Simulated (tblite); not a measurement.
## C7H15Al: geometry relaxation

- system: C7H15Al
- method: GFN2-xTB geometry optimisation, gas phase (tblite 0.8.0)

It belongs to a series of runs on one base structure; here: H on C replaced by nPr.

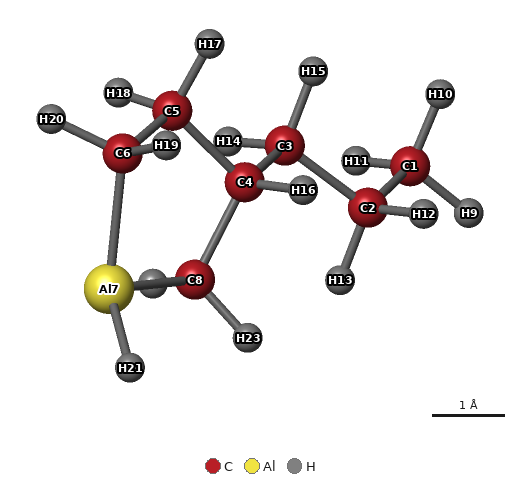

Fig. 1: The structure as given in the input (ball-and-stick view, seen at a tilt; atoms are numbered from 1 in the order of the input). Sticks mark near contacts.

**Input**
```
{"job": {"kind": "relax", "xc": "GFN2-xTB", "basis": "xTB"}, "charge": 0, "multiplicity": 1}
C     -3.397800     0.042300     0.118300
C     -2.023200    -0.353100    -0.380000
C     -0.915500     0.457900     0.334100
C      0.483500     0.144500    -0.215600
C      1.526400     1.113500     0.380300
C      2.936600     0.679800    -0.017200
Al     2.867700    -1.277900    -0.009300
C      0.912800    -1.303700     0.113100
H     -4.170200    -0.569700    -0.397300
H     -3.602300     1.115700    -0.097200
H     -3.497000    -0.127400     1.211700
H     -1.967800    -0.198400    -1.467100
H     -1.877900    -1.438500    -0.155700
H     -0.958500     0.273300     1.424100
H     -1.133300     1.550900     0.165600
H      0.476000     0.271500    -1.301300
H      1.341000     2.148900     0.003400
H      1.444700     1.125200     1.483300
H      3.200000     1.038000    -1.028700
H      3.686300     1.061800     0.727700
H      3.559600    -2.112200    -1.168300
H      0.612200    -1.608400     1.138200
H      0.492000    -2.007300    -0.624500
```

The first line tells a small driver script what to run in tblite; the rest is the geometry in Å.

Command:
```bash
OMP_NUM_THREADS=1 python <driver script> task.json out
```

**Output**
```
step      E/eV     max force
  0    -643.51267    1.777
  1    -643.67895    1.541
  2    -643.81766    1.128
  3    -643.91453    0.855
  4    -644.00958    0.609
  5    -644.05228    0.404
  6    -644.08308    0.339
  7    -644.09957    0.272
  8    -644.10969    0.241
  9    -644.11897    0.224
 10    -644.12926    0.241
 11    -644.13889    0.205
 12    -644.14696    0.198
 13    -644.15358    0.177
 14    -644.15957    0.171
 15    -644.16565    0.165
 16    -644.17209    0.172
 17    -644.17843    0.152
 18    -644.18382    0.136
 19    -644.18788    0.127
 20    -644.19118    0.113
 21    -644.19433    0.119
 22    -644.19760    0.126
 23    -644.20091    0.122
 24    -644.20374    0.120
 25    -644.20573    0.081
 26    -644.20709    0.085
 27    -644.20819    0.083
 28    -644.20921    0.086
 29    -644.21020    0.083
 30    -644.21118    0.070
 31    -644.21222    0.076
 32    -644.21329    0.075
 33    -644.21422    0.078
 34    -644.21496    0.077
 35    -644.21562    0.076
 36    -644.21636    0.065
 37    -644.21729    0.102
 38    -644.21837    0.112
 39    -644.21938    0.079
 40    -644.22016    0.067
 41    -644.22073    0.068
 42    -644.22126    0.068
 43    -644.22195    0.078
 44    -644.22285    0.087
 45    -644.22392    0.096
 46    -644.22506    0.069
 47    -644.22622    0.082
 48    -644.22720    0.081
 49    -644.22787    0.059
 50    -644.22827    0.037
 51    -644.22853    0.038
 52    -644.22877    0.043
 53    -644.22903    0.035
 54    -644.22930    0.036
 55    -644.22951    0.031
 56    -644.22971    0.031
 57    -644.22992    0.038
 58    -644.23017    0.040
 59    -644.23042    0.032
 60    -644.23065    0.031
 61    -644.23084    0.029
 62    -644.23101    0.030
 63    -644.23117    0.026
 64    -644.23133    0.028
 65    -644.23146    0.025
 66    -644.23157    0.021
 67    -644.23168    0.026
 68    -644.23182    0.025
 69    -644.23198    0.034
 70    -644.23216    0.029
 71    -644.23233    0.029
 72    -644.23247    0.029
 73    -644.23260    0.025
 74    -644.23270    0.021
 75    -644.23278    0.017
 76    -644.23283    0.015
 77    -644.23288    0.017
 78    -644.23294    0.021
 79    -644.23300    0.016
 80    -644.23304    0.012
 81    -644.23307    0.011
 82    -644.23309    0.010
 83    -644.23310    0.008
```

**Trajectory as extended XYZ (Å, eV, eV/Å), 5 of the 84 frames kept, from step=0 to step=83**
```
23
Properties=species:S:1:pos:R:3:forces:R:3 step=0 energy=-643.51267
C    -3.3978    0.0423    0.1183   -0.8350   0.2020   0.0720
C    -2.0232   -0.3531   -0.3800    0.4890  -0.4330   0.5180
C    -0.9155    0.4579    0.3341   -0.4360   0.5390  -0.4000
C     0.4835    0.1445   -0.2156    0.0910  -0.3350   0.7260
C     1.5264    1.1135    0.3803    0.0480   0.4840  -0.1510
C     2.9366    0.6798   -0.0172    1.2540   0.5470   0.7940
Al    2.8677   -1.2779   -0.0093   -0.2000  -0.0550  -1.7650
C     0.9128   -1.3037    0.1131   -0.3970  -0.5700   0.2880
H    -4.1702   -0.5697   -0.3973    0.4090   0.4540   0.3790
H    -3.6023    1.1157   -0.0972    0.1040  -0.7480   0.2050
H    -3.4970   -0.1274    1.2117    0.0770   0.1540  -0.7110
H    -1.9678   -0.1984   -1.4671    0.0850  -0.0790   0.3060
H    -1.8779   -1.4385   -0.1557   -0.0030   0.7140  -0.3060
H    -0.9585    0.2733    1.4241    0.0490   0.0460  -0.5070
H    -1.1333    1.5509    0.1656    0.2120  -0.8550   0.1920
H     0.4760    0.2715   -1.3013    0.0640  -0.0380   0.0400
H     1.3410    2.1489    0.0034   -0.0390  -0.6070   0.3570
H     1.4447    1.1252    1.4833   -0.1100  -0.0400  -0.4640
H     3.2000    1.0380   -1.0287    0.0450   0.0360   0.4950
H     3.6863    1.0618    0.7277   -0.4040   0.4050  -0.7310
H     3.5596   -2.1122   -1.1683    0.2000  -0.1130   0.6270
H     0.6122   -1.6084    1.1382   -0.5510   0.1750  -0.4310
H     0.4920   -2.0073   -0.6245   -0.1540   0.1180   0.4650
23
Properties=species:S:1:pos:R:3:forces:R:3 step=21 energy=-644.19433
C    -3.3866    0.0585    0.1199   -0.0970   0.0220   0.0190
C    -2.0075   -0.3440   -0.3716    0.0340  -0.0190  -0.0050
C    -0.9014    0.4590    0.3008    0.0410   0.0560   0.0070
C     0.4916    0.0911   -0.2051    0.0650  -0.0190   0.0150
C     1.5301    1.0619    0.3963    0.0230   0.0050  -0.0120
C     2.9726    0.7568   -0.0696    0.0070  -0.0160  -0.0070
Al    2.7720   -1.2070   -0.3496    0.0520  -0.0400   0.0390
C     0.8475   -1.3800    0.1030    0.0650  -0.0510  -0.0250
H    -4.1499   -0.5330   -0.3762   -0.0800  -0.0310  -0.0270
H    -3.5826    1.1075   -0.0819    0.0080   0.0720  -0.0200
H    -3.4721   -0.1032    1.1906   -0.0010  -0.0040   0.0660
H    -1.9446   -0.1982   -1.4511   -0.0220   0.0050  -0.0700
H    -1.8623   -1.4051   -0.1701   -0.0090  -0.0500   0.0030
H    -0.9307    0.2962    1.3810   -0.0570   0.0010   0.0130
H    -1.0667    1.5240    0.1217   -0.0820   0.0390   0.0020
H     0.5235    0.2178   -1.2978   -0.0250   0.0330   0.0120
H     1.2408    2.0799    0.1169    0.0220   0.0040   0.1170
H     1.4815    0.9823    1.4857   -0.0330   0.0040  -0.0390
H     3.1868    1.3129   -0.9932    0.0000   0.0230   0.0400
H     3.6796    1.1353    0.6789   -0.0080   0.0030  -0.1100
H     3.7546   -2.2399   -0.9209    0.0680  -0.0470  -0.0060
H     0.5942   -1.6124    1.1472   -0.0110   0.0560  -0.0580
H     0.2249   -2.0333   -0.5171    0.0410  -0.0460   0.0470
23
Properties=species:S:1:pos:R:3:forces:R:3 step=42 energy=-644.22126
C    -3.4089    0.0853    0.1199    0.0240  -0.0030  -0.0050
C    -2.0361   -0.3480   -0.3866   -0.0080   0.0060   0.0000
C    -0.9115    0.4471    0.2786   -0.0170   0.0040   0.0080
C     0.4956    0.0915   -0.2159   -0.0120  -0.0030   0.0100
C     1.5417    1.0273    0.4306   -0.0030  -0.0050   0.0030
C     2.9636    0.7748   -0.1241   -0.0070  -0.0300  -0.0130
Al    2.8113   -1.2038   -0.3372    0.0520  -0.0300  -0.0310
C     0.8734   -1.3784    0.0768    0.0140  -0.0100   0.0040
H    -4.1935   -0.4934   -0.3638    0.0120   0.0140  -0.0010
H    -3.5832    1.1393   -0.0870    0.0130  -0.0050  -0.0060
H    -3.4869   -0.0680    1.1946    0.0160   0.0050  -0.0070
H    -1.9921   -0.2084   -1.4701    0.0300   0.0090   0.0160
H    -1.9130   -1.4133   -0.1838    0.0270   0.0070   0.0060
H    -0.9553    0.2867    1.3592   -0.0010  -0.0020   0.0080
H    -1.0887    1.5107    0.0973    0.0000   0.0280   0.0060
H     0.5358    0.2497   -1.3036   -0.0090   0.0080   0.0220
H     1.2416    2.0688    0.2875   -0.0220   0.0080  -0.0340
H     1.5401    0.8376    1.5077   -0.0070  -0.0230   0.0000
H     3.1044    1.3319   -1.0602   -0.0630   0.0050   0.0020
H     3.7050    1.1870    0.5683    0.0000   0.0180   0.0040
H     3.8579   -2.2500   -0.7762   -0.0080   0.0110   0.0230
H     0.6514   -1.5920    1.1311   -0.0410  -0.0020   0.0150
H     0.2426   -2.0554   -0.5052    0.0110  -0.0100  -0.0310
23
Properties=species:S:1:pos:R:3:forces:R:3 step=62 energy=-644.23101
C    -3.3974    0.1068    0.1095   -0.0020   0.0060  -0.0080
C    -2.0277   -0.3443   -0.3819    0.0130   0.0020   0.0030
C    -0.9096    0.4389    0.3030    0.0080   0.0030   0.0010
C     0.4931    0.0818   -0.1970   -0.0080  -0.0130  -0.0080
C     1.5421    1.0073    0.4536   -0.0220  -0.0200   0.0040
C     2.9377    0.7927   -0.1719   -0.0120  -0.0130   0.0030
Al    2.8265   -1.1966   -0.2997    0.0010  -0.0110  -0.0060
C     0.8746   -1.3941    0.0639    0.0010   0.0010  -0.0040
H    -4.1879   -0.4613   -0.3751   -0.0050  -0.0100   0.0000
H    -3.5507    1.1613   -0.1089   -0.0130   0.0160   0.0060
H    -3.4807   -0.0346    1.1852   -0.0100  -0.0030  -0.0060
H    -1.9618   -0.1966   -1.4628    0.0010  -0.0050  -0.0020
H    -1.9121   -1.4109   -0.1834    0.0040  -0.0020   0.0100
H    -0.9611    0.2698    1.3820    0.0110  -0.0080  -0.0040
H    -1.0785    1.5058    0.1281   -0.0090   0.0030   0.0250
H     0.5254    0.2594   -1.2809    0.0060   0.0020  -0.0050
H     1.2189    2.0485    0.3625    0.0080  -0.0030  -0.0130
H     1.5838    0.7687    1.5204   -0.0050   0.0070   0.0210
H     2.9768    1.3150   -1.1367    0.0160   0.0100  -0.0120
H     3.6995    1.2695    0.4532    0.0080   0.0060  -0.0070
H     3.9023   -2.2476   -0.6400    0.0000   0.0020   0.0120
H     0.5957   -1.6559    1.0938    0.0060   0.0160  -0.0040
H     0.2863   -2.0566   -0.5794    0.0030   0.0140  -0.0060
23
Properties=species:S:1:pos:R:3:forces:R:3 step=83 energy=-644.23310
C    -3.4030    0.1119    0.1010    0.0000   0.0010   0.0000
C    -2.0259   -0.3430   -0.3676   -0.0060  -0.0020  -0.0010
C    -0.9075    0.4300    0.3287   -0.0060  -0.0010  -0.0010
C     0.4889    0.0884   -0.1994   -0.0010  -0.0010  -0.0010
C     1.5445    1.0103    0.4445    0.0020   0.0020  -0.0010
C     2.9370    0.7913   -0.1880    0.0040   0.0010  -0.0010
Al    2.8320   -1.1992   -0.2923   -0.0040   0.0030   0.0020
C     0.8744   -1.3893    0.0405    0.0060  -0.0040  -0.0030
H    -4.1842   -0.4575   -0.3980    0.0000   0.0050   0.0030
H    -3.5537    1.1667   -0.1192    0.0000   0.0000   0.0030
H    -3.5077   -0.0308    1.1747    0.0030   0.0010  -0.0020
H    -1.9458   -0.1970   -1.4480    0.0030  -0.0020   0.0020
H    -1.9186   -1.4101   -0.1662    0.0020  -0.0020  -0.0030
H    -0.9434    0.2282    1.4026   -0.0030   0.0010   0.0010
H    -1.0844    1.5005    0.1892   -0.0010   0.0030   0.0030
H     0.5035    0.2798   -1.2809    0.0040  -0.0030  -0.0020
H     1.2252    2.0522    0.3491   -0.0010   0.0020  -0.0020
H     1.5901    0.7769    1.5129    0.0010   0.0010   0.0000
H     2.9713    1.3053   -1.1583   -0.0010  -0.0030   0.0040
H     3.7030    1.2759    0.4265   -0.0040   0.0000   0.0010
H     3.9187   -2.2577   -0.5667    0.0020   0.0010   0.0010
H     0.5930   -1.6637    1.0665    0.0010   0.0000  -0.0050
H     0.2880   -2.0421   -0.6137   -0.0010  -0.0010   0.0010
```

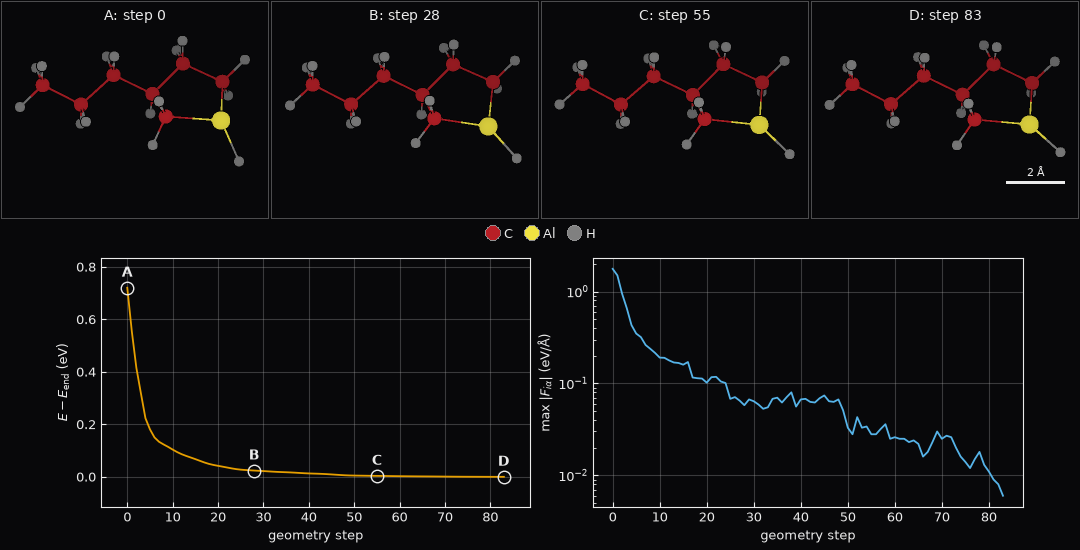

Fig. 2: Frames of the relaxation (ball-and-stick view, seen at an oblique angle) above the curves, on which the letters mark them (steps are counted from 0).

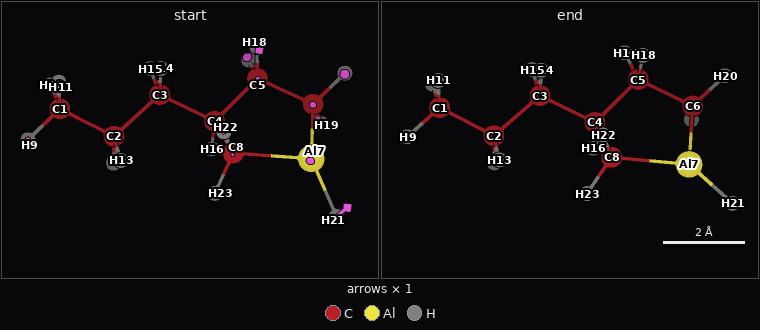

Fig. 3: Before (left) and after (right) the relaxation, at one scale (ball-and-stick view, seen at an oblique angle). The pink arrows give the displacements, at true length. The atom that moves furthest after the best rigid fit is H21 (0.72 Å). By element the largest moves are H 0.72 Å, Al 0.29 Å, C 0.21 Å. Distances before and after: Al7–H21 1.587 → 1.542 Å, C6–Al7 1.959 → 1.996 Å, Al7–C8 1.959 → 1.995 Å, C3–H15 1.127 → 1.094 Å. Among the angles that change: C8–Al7–H21 118.3° → 131.0°, C6–Al7–H21 120.5° → 131.1°, Al7–C6–H20 111.1° → 120.5°. The energy falls by 0.720 eV in 83 geometry steps. The largest force component goes from 1.8 to 0.006 eV/Å. (Atoms are counted from 1 in the order of the input.)

**Summary**

```json
{"quantity": "outcome", "value": "converged"}
{"quantity": "total energy", "value": "−644.2331 eV"}
{"quantity": "hardware", "value": "1 CPU thread, shared host"}
{"quantity": "wall time", "value": "0.56 s"}
{"quantity": "peak memory", "value": "0.18 GiB"}
```

Hardware used: one thread of Intel Xeon 6975P-C. The machine was shared with other jobs.
